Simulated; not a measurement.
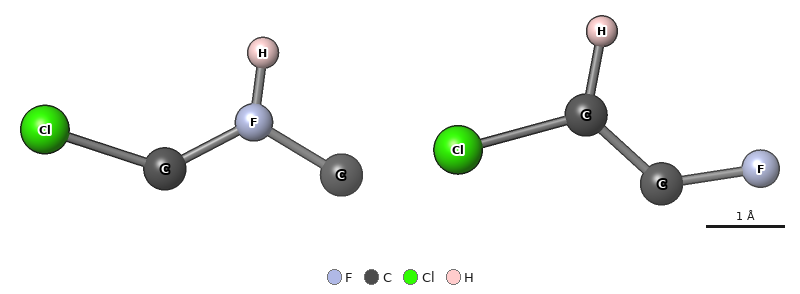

Two geometries of C$_{2}$HClF (multiplicity 2), drawn at one scale. One is the start of a relaxation, the other its converged end. A ball-and-stick model, seen face on.

Method: UKS PBE-D4/def2-SVP. Set-up: force threshold 0.03 eV/Å; at most 250 steps.

Question: Which geometry has the lower energy?

Answer: The right one is the relaxed one. The F atom moves most after the best rigid fit: 1.52 Å. Largest moves by element: F 1.52 Å, C 1.05 Å, H 0.85 Å, Cl 0.32 Å. Some distances before and after: F–H 0.910 → 2.740 Å, C–Cl 3.922 → 2.697 Å, C–F 1.310 → 2.387 Å, C–C 2.310 → 1.333 Å. New bonds form, among them: C–C (2.31 → 1.33 Å), C–H (1.98 → 1.11 Å). Bonds break, among them: C–F (1.31 → 2.39 Å), F–H (0.91 → 2.74 Å). Over 58 accepted moves (60 points after the start) the energy falls by 1571.1 kJ/mol. The largest force component goes from 12 to 0.018 eV/Å. The line search rejected the trial steps at points 12, 58 of the run, counted from 0.

Timing: a run of the calculation behind this (5 atoms in its input) took 6.5 min of wall time on 2 threads of Intel Xeon Platinum 8259CL. Command: `dft run in.yaml --threads 2 --pin off --events-out ev --progress --plain --max-ram 4352MiB`. The host was shared, and the program was a development build.
